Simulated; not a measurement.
## Geometry relaxation of TiNH$_{4}$Cl$_{2}$OF (part 1 of 2)

System: TiNH$_{4}$Cl$_{2}$OF.
Method: RKS PBE-D4/def2-SVP.

The input holds or restrains some coordinates. It belongs to a series of runs on one base structure; here: pulled along the bonds that form and break, towards end A.

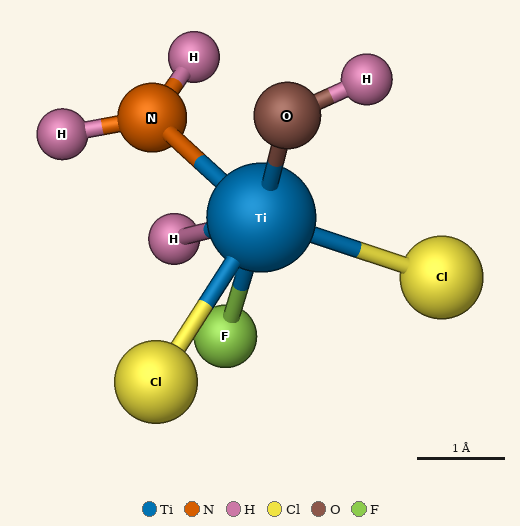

The starting structure (ball-and-stick view, seen at a tilt). Sticks mark near contacts.

**Key numbers**

```tsv
quantity	value
outcome	converged under the restraints of the input
total energy	−54447.9801 eV
mean-field energy	−54447.6996 eV
largest force (length of the vector) at the end, held atoms and coordinates included	2.004 eV/Å
hardware	4 threads of Arm Neoverse V2, 24 GiB of memory available, shared host
wall time	48 s (CPU time 3 min)
peak memory	0.22 GiB
```

**The input**
```yaml
crystal:
  periodic: [false, false, false]
  atoms:
    - { symbol: Ti, position_ang: [0.0, 0.0, 0.0] }
    - { symbol: "N", position_ang: [0.0, 0.0, 2.41] }
    - { symbol: H, position_ang: [-0.877, -0.2713, 2.94] }
    - { symbol: H, position_ang: [0.877, 0.2713, 2.94] }
    - { symbol: Cl, position_ang: [2.2349, 0.0, -0.7892] }
    - { symbol: O, position_ang: [-0.9043, 1.5667, -0.6394] }
    - { symbol: H, position_ang: [-1.8621, 1.336, -0.8617] }
    - { symbol: Cl, position_ang: [-1.1163, -1.9339, -0.7892] }
    - { symbol: F, position_ang: [1.1117, -1.6882, 0.6716] }
    - { symbol: H, position_ang: [0.7413, -1.1257, 1.8426] }
basis:
  gaussian: { orbitals: def2-SVP }
hamiltonian:
  xc: pbe
  dispersion: d4
relax:
  f_tol: 0.15
  max_steps: 25
  restrain:
    - { distance: [0, 8], at: 3.03, k: 30.0 }
    - { distance: [9, 1], at: 2.26, k: 30.0 }
    - { distance: [0, 1], at: 2.06, k: 30.0 }
    - { distance: [9, 8], at: 0.92, k: 30.0 }
output:
  orbitals: {}
```

Launched with:
```bash
dft run input.yaml --threads 4 --pin off --max-ram 5120MiB --backend cpu --events-out ev --progress --plain --runs-dir out
```

**Log**
```
The last accepted step is kept in [file] (removed where the run ends without a failure and the disk answers)
Engine: dft, aarch64-unknown-linux-gnu
Functional definition: PBE
  parameter kappa = 0.804
  parameter beta = 0.06672455060314922
  exchange = pbe_x(kappa = kappa, mu = beta*pi^2/3)
  correlation = pbe_c(beta = beta)
1465 factors; their error is unknown
mean field evaluation 1: about -54429.0375 eV, gradient 9.0e1 eV
mean field evaluation 2: about -53791.3473 eV, gradient 4.4e2 eV
mean field evaluation 4: about -54090.7694 eV, gradient 4.2e2 eV
mean field evaluation 8: about -54445.4742 eV, gradient 4.5e-3 eV
mean field -54445.41803936 eV, -2000.8322085166 hartree, gradient 1.2e-5 eV, S^2 0.000000; 0 other end points of the search recorded, 0 dependent functions left out
the calculation of the forces begins
reference -54445.41814450 eV, -2000.8322123804 hartree; 42, 42 occupied and 87, 87 virtual orbitals, 1465 factors
relax step   1: F+E_penalty+E_count = -54445.68476561 eV  Δ(F+E_penalty+E_count) = +0.000e0 eV  max|allowed force component| = 2.696e0 eV/Å  E_restraint = 26.31396840 eV  max|allowed force component, restraints' pulls added| = 2.307e1 eV/Å  Δτ_max = 0.0000 Å  (60 SCF iters, accepted)
  distance Ti 0 - F 8 = 2.1300 Å
  distance H 9 - N 1 = 1.4624 Å
  distance Ti 0 - N 1 = 2.4100 Å
  distance H 9 - F 8 = 1.3509 Å
these checks for a lower state are left out or cut short: starts, cluster_reference, orbital_swaps, neighbouring_geometries, increment
1465 factors; their error is unknown
mean field evaluation 16: about -54445.5591 eV, gradient 1.6e-1 eV
mean field -54445.49596857 eV, -2000.8350723625 hartree, gradient 8.1e-6 eV, S^2 0.000000; 0 other end points of the search recorded, 0 dependent functions left out
[... from here on the field's lines of each further geometry are left out, up to the last ...]
relax step   2: F+E_penalty+E_count = -54445.76174584 eV  Δ(F+E_penalty+E_count) = -7.698e-2 eV  max|allowed force component| = 3.053e0 eV/Å  E_restraint = 11.69501381 eV  max|allowed force component, restraints' pulls added| = 1.671e1 eV/Å  Δτ_max = 0.1948 Å  (45 SCF iters, accepted)
relax step   3: F+E_penalty+E_count = -54445.96487691 eV  Δ(F+E_penalty+E_count) = -2.031e-1 eV  max|allowed force component| = 3.710e0 eV/Å  E_restraint = 3.41912277 eV  max|allowed force component, restraints' pulls added| = 7.904e0 eV/Å  Δτ_max = 0.1948 Å  (42 SCF iters, accepted)
relax step   4: F+E_penalty+E_count = -54446.50498560 eV  Δ(F+E_penalty+E_count) = -5.401e-1 eV  max|allowed force component| = 3.252e0 eV/Å  E_restraint = 0.51509248 eV  max|allowed force component, restraints' pulls added| = 4.867e0 eV/Å  Δτ_max = 0.1948 Å  (40 SCF iters, accepted)
relax step   5: F+E_penalty+E_count = -54447.48043948 eV  Δ(F+E_penalty+E_count) = -9.755e-1 eV  max|allowed force component| = 1.239e0 eV/Å  E_restraint = 0.02857114 eV  max|allowed force component, restraints' pulls added| = 8.813e-1 eV/Å  Δτ_max = 0.1971 Å  (39 SCF iters, accepted)
relax step   6: F+E_penalty+E_count = -54447.70268592 eV  Δ(F+E_penalty+E_count) = -2.222e-1 eV  max|allowed force component| = 1.714e0 eV/Å  E_restraint = 0.05179739 eV  max|allowed force component, restraints' pulls added| = 1.350e0 eV/Å  Δτ_max = 0.1948 Å  (38 SCF iters, accepted)
relax step   7: F+E_penalty+E_count = -54447.81468720 eV  Δ(F+E_penalty+E_count) = -1.120e-1 eV  max|allowed force component| = 1.636e0 eV/Å  E_restraint = 0.04763633 eV  max|allowed force component, restraints' pulls added| = 7.082e-1 eV/Å  Δτ_max = 0.1996 Å  (39 SCF iters, accepted)
relax step   8: F+E_penalty+E_count = -54447.85824553 eV  Δ(F+E_penalty+E_count) = -4.356e-2 eV  max|allowed force component| = 1.640e0 eV/Å  E_restraint = 0.04254623 eV  max|allowed force component, restraints' pulls added| = 4.374e-1 eV/Å  Δτ_max = 0.2000 Å  (39 SCF iters, accepted)
relax step   9: F+E_penalty+E_count = -54447.89245518 eV  Δ(F+E_penalty+E_count) = -3.421e-2 eV  max|allowed force component| = 1.846e0 eV/Å  E_restraint = 0.04690009 eV  max|allowed force component, restraints' pulls added| = 3.543e-1 eV/Å  Δτ_max = 0.1388 Å  (40 SCF iters, accepted)
relax step  10: F+E_penalty+E_count = -54447.92878026 eV  Δ(F+E_penalty+E_count) = -3.633e-2 eV  max|allowed force component| = 1.661e0 eV/Å  E_restraint = 0.05644131 eV  max|allowed force component, restraints' pulls added| = 2.582e-1 eV/Å  Δτ_max = 0.2000 Å  (39 SCF iters, accepted)
relax step  11: F+E_penalty+E_count = -54447.78626003 eV  Δ(F+E_penalty+E_count) = +1.425e-1 eV  max|allowed force component| = 2.857e0 eV/Å  E_restraint = 0.20243312 eV  max|allowed force component, restraints' pulls added| = 5.693e0 eV/Å  Δτ_max = 0.1918 Å  (39 SCF iters, rejected (line search))
relax step  12: F+E_penalty+E_count = -54447.94315975 eV  Δ(F+E_penalty+E_count) = -1.438e-2 eV  max|allowed force component| = 1.783e0 eV/Å  E_restraint = 0.05404037 eV  max|allowed force component, restraints' pulls added| = 2.746e-1 eV/Å  Δτ_max = 0.0959 Å  (33 SCF iters, accepted)
relax step  13: F+E_penalty+E_count = -54447.94832586 eV  Δ(F+E_penalty+E_count) = -5.166e-3 eV  max|allowed force component| = 1.827e0 eV/Å  E_restraint = 0.05406658 eV  max|allowed force component, restraints' pulls added| = 1.639e-1 eV/Å  Δτ_max = 0.0364 Å  (34 SCF iters, accepted)
relax step  14: F+E_penalty+E_count = -54447.95289897 eV  Δ(F+E_penalty+E_count) = -4.573e-3 eV  max|allowed force component| = 1.888e0 eV/Å  E_restraint = 0.07874039 eV  max|allowed force component, restraints' pulls added| = 2.135e0 eV/Å  Δτ_max = 0.1458 Å  (41 SCF iters, rejected (line search))
relax step  15: F+E_penalty+E_count = -54447.95863021 eV  Δ(F+E_penalty+E_count) = -1.030e-2 eV  max|allowed force component| = 1.861e0 eV/Å  E_restraint = 0.05678671 eV  max|allowed force component, restraints' pulls added| = 1.330e-1 eV/Å  Δτ_max = 0.0729 Å  (33 SCF iters, accepted)
relax step  16: F+E_penalty+E_count = -54447.96820490 eV  Δ(F+E_penalty+E_count) = -9.575e-3 eV  max|allowed force component| = 1.880e0 eV/Å  E_restraint = 0.06328773 eV  max|allowed force component, restraints' pulls added| = 7.523e-1 eV/Å  Δτ_max = 0.0729 Å  (34 SCF iters, accepted)
relax step  17: F+E_penalty+E_count = -54447.97650488 eV  Δ(F+E_penalty+E_count) = -8.300e-3 eV  max|allowed force component| = 1.916e0 eV/Å  E_restraint = 0.06271532 eV  max|allowed force component, restraints' pulls added| = 1.707e-1 eV/Å  Δτ_max = 0.1125 Å  (33 SCF iters, accepted)
relax step  18: F+E_penalty+E_count = -54447.97262189 eV  Δ(F+E_penalty+E_count) = +3.883e-3 eV  max|allowed force component| = 1.948e0 eV/Å  E_restraint = 0.07443634 eV  max|allowed force component, restraints' pulls added| = 1.214e0 eV/Å  Δτ_max = 0.1645 Å  (33 SCF iters, rejected (line search))
the calculation of the forces begins
reference -54447.69961584 eV, -2000.9160549059 hartree; 42, 42 occupied and 87, 87 virtual orbitals, 1465 factors
relax step  19: F+E_penalty+E_count = -54447.97998788 eV  Δ(F+E_penalty+E_count) = -3.483e-3 eV  max|allowed force component| = 1.993e0 eV/Å  E_restraint = 0.06334976 eV  max|allowed force component, restraints' pulls added| = 9.310e-2 eV/Å  Δτ_max = 0.0485 Å  (33 SCF iters, accepted)
```

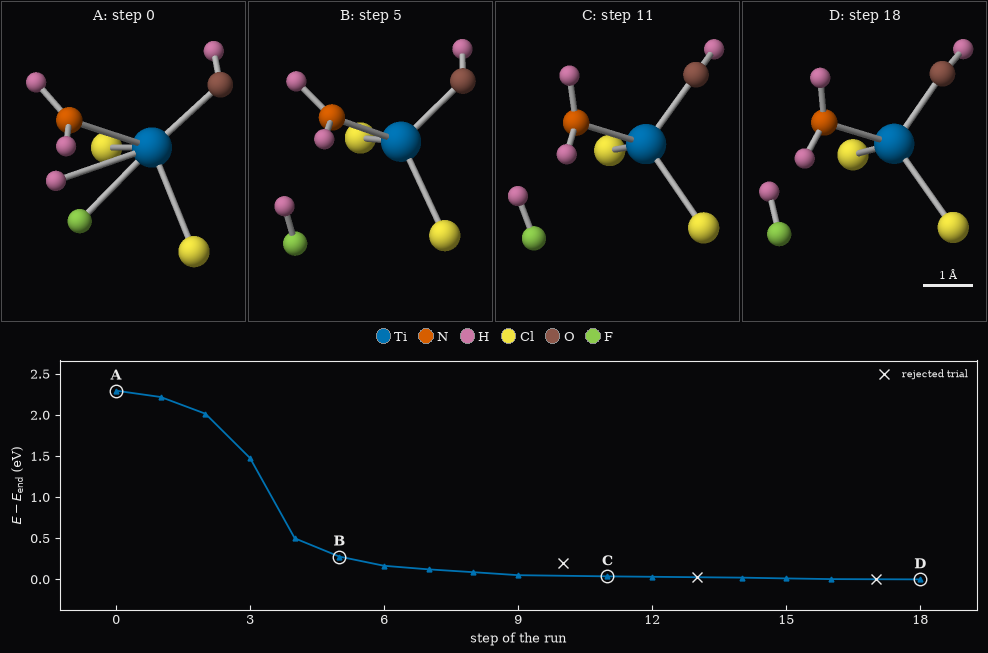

Frames of the restrained relaxation (ball-and-stick view, seen at a tilt) above the curves, on which the letters mark them (the first geometry is step 0 here and step 1 in the log).

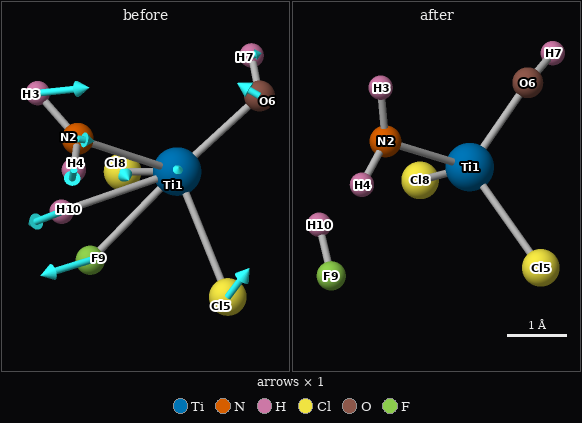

Before (left) and after (right) the restrained relaxation, at one scale (ball-and-stick view, seen at a tilt). The teal arrows give the displacements, at true length. The atom that moves furthest after the best rigid fit is H3 (1.01 Å). By element the largest moves are H 1.01 Å, F 0.98 Å, Cl 0.68 Å, O 0.45 Å, N 0.34 Å, Ti 0.15 Å. Distances before and after: Ti1–F9 2.130 → 3.027 Å, Ti1–H10 2.283 → 2.763 Å, F9–H10 1.351 → 0.934 Å, Ti1–N2 2.410 → 1.997 Å. New bonds form: F9–H10 (1.35 → 0.93 Å). Bonds break: Ti1–F9 (2.13 → 3.03 Å). Among the angles that change: Ti1–O6–H7 109.5° → 135.4°, H3–N2–H4 120.0° → 112.0°, O6–Ti1–Cl8 109.5° → 104.9°. Over 18 geometry steps the energy falls by 2.295 eV. Largest force component: 2.7 eV/Å at the start, 2 eV/Å at the end. The line search rejected the trial steps at points 10, 13, 17 (counted from 0) and went back. (Atoms are counted from 1 in the order of the input.)

```
  distance Ti 0 - F 8 = 3.0270 Å
  distance H 9 - N 1 = 2.2579 Å
  distance Ti 0 - N 1 = 1.9966 Å
  distance H 9 - F 8 = 0.9338 Å
1465 factors; their error is unknown
mean field -54447.69951340 eV, -2000.9160511412 hartree, gradient 1.8e-5 eV, S^2 0.000000; 1 other end points of the search recorded, 0 dependent functions left out
the calculation of the forces begins
reference -54447.69961584 eV, -2000.9160549059 hartree; 42, 42 occupied and 87, 87 virtual orbitals, 1465 factors
Total energy: -54447.98009033 eV, -2000.9263621530 hartree
Atom 0 at    -0.017793     0.138258     0.091639 Å, force     0.064859    -0.197435     1.992976 eV/Å
Atom 1 at     0.001595     0.057941     2.086531 Å, force    -0.011279     0.033782    -1.948545 eV/Å
Atom 2 at    -0.634571     0.613667     2.667964 Å, force     0.000057     0.000927     0.008713 eV/Å
Atom 3 at     0.875034    -0.165819     2.577499 Å, force     0.004445    -0.004539     0.004715 eV/Å
Atom 4 at     1.929833     0.712394    -0.761246 Å, force    -0.004740    -0.004806    -0.007490 eV/Å
Atom 5 at    -1.232182     1.346363    -0.302767 Å, force    -0.022047     0.003138    -0.027013 eV/Å
Atom 6 at    -1.949707     1.421045    -0.957087 Å, force     0.000620     0.018708     0.007865 eV/Å
Atom 7 at    -0.808102    -1.765069    -0.749106 Å, force     0.016373     0.025336    -0.001701 eV/Å
Atom 8 at     1.476907    -2.122910     1.439221 Å, force     0.454274     0.031325    -0.134990 eV/Å
Atom 9 at     0.564186    -2.080971     1.632053 Å, force    -0.502563     0.093564     0.105469 eV/Å
Dipole moment:    -0.606317     0.355187     0.287298 e Å
```

**Trajectory as extended XYZ (Å, eV, eV/Å), 19 frames, from step=1 to step=19**
```
10
Properties=species:S:1:pos:R:3:forces:R:3 step=1 energy=-54445.68477
Ti    0.0000    0.0000    0.0000    1.2409  -0.8750  -0.1044
N     0.0000    0.0000    2.4100    1.7699  -2.1114  -2.3582
H    -0.8770   -0.2713    2.9400    1.4412   0.3743  -0.2949
H     0.8770    0.2713    2.9400   -1.6037   0.2298  -0.1376
Cl    2.2349    0.0000   -0.7892   -1.4971   1.3275  -0.2468
O    -0.9043    1.5667   -0.6394   -0.1820  -2.6962   0.6515
H    -1.8621    1.3360   -0.8617    1.1027   0.5133   0.1665
Cl   -1.1163   -1.9339   -0.7892    0.0033   1.8970   0.1641
F     1.1117   -1.6882    0.6716   -0.9001   0.6052   2.4015
H     0.7413   -1.1257    1.8426   -1.3750   0.7355  -0.2416
10
Properties=species:S:1:pos:R:3:forces:R:3 step=2 energy=-54445.76175
Ti   -0.0644    0.1066    0.0406    1.9333  -2.0069   0.8115
N    -0.0496    0.0997    2.3595    1.2470  -1.1910  -1.6825
H    -0.8645   -0.2662    2.9330    1.1737   0.5563  -0.5532
H     0.8505    0.2740    2.9287   -1.8079  -0.0201  -0.7661
Cl    2.2081    0.0160   -0.7878   -1.9346   1.0399   0.2490
O    -0.9137    1.5651   -0.6398   -0.3260  -1.4984   0.3764
H    -1.8580    1.3397   -0.8620    0.4980   0.4540  -0.0141
Cl   -1.1135   -1.9039   -0.7840    0.2368   2.1110   0.4723
F     1.1904   -1.8150    0.7968   -1.1574   1.3738   3.0530
H     0.8199   -1.2612    1.7397    0.1371  -0.8185  -1.9463
10
Properties=species:S:1:pos:R:3:forces:R:3 step=3 energy=-54445.96488
Ti   -0.1191    0.2051    0.0848    3.0212  -3.7100   1.6355
N    -0.1009    0.1989    2.3075    1.1419  -0.9516  -0.7717
H    -0.8510   -0.2556    2.9203    0.9854   0.7689  -0.9337
H     0.8208    0.2711    2.9079   -2.0319   0.0320  -1.3851
Cl    2.1754    0.0286   -0.7785   -2.0788   0.9457   0.5250
O    -0.9234    1.5619   -0.6407   -0.9641   0.3018  -0.2654
H    -1.8574    1.3452   -0.8642   -0.0249   0.4231  -0.1834
Cl   -1.1072   -1.8701   -0.7732    0.3083   2.2002   0.6630
F     1.2554   -1.9197    0.9050   -0.2830   0.1731   0.9121
H     0.9127   -1.4106    1.6559   -0.0743  -0.1832  -0.1963
10
Properties=species:S:1:pos:R:3:forces:R:3 step=4 energy=-54446.50499
Ti   -0.1194    0.2425    0.1346    2.5267  -3.2523   1.0707
N    -0.1288    0.2526    2.2417    1.0329  -1.0883  -0.3144
H    -0.8323   -0.2262    2.8797    0.5101   0.7153  -1.0061
H     0.7699    0.2795    2.8551   -1.4589   0.2331  -1.3655
Cl    2.1021    0.0651   -0.7549   -1.8611   0.7538   0.6859
O    -0.9439    1.5674   -0.6384   -0.7116   0.3471  -0.1269
H    -1.8708    1.3573   -0.8731   -0.1950   0.3364  -0.2068
Cl   -1.0978   -1.7861   -0.7443    0.3665   1.9719   0.7658
F     1.3450   -2.0705    0.9897    0.5375  -0.9254  -0.7372
H     0.9812   -1.5267    1.6345   -0.7471   0.9084   1.2345
```
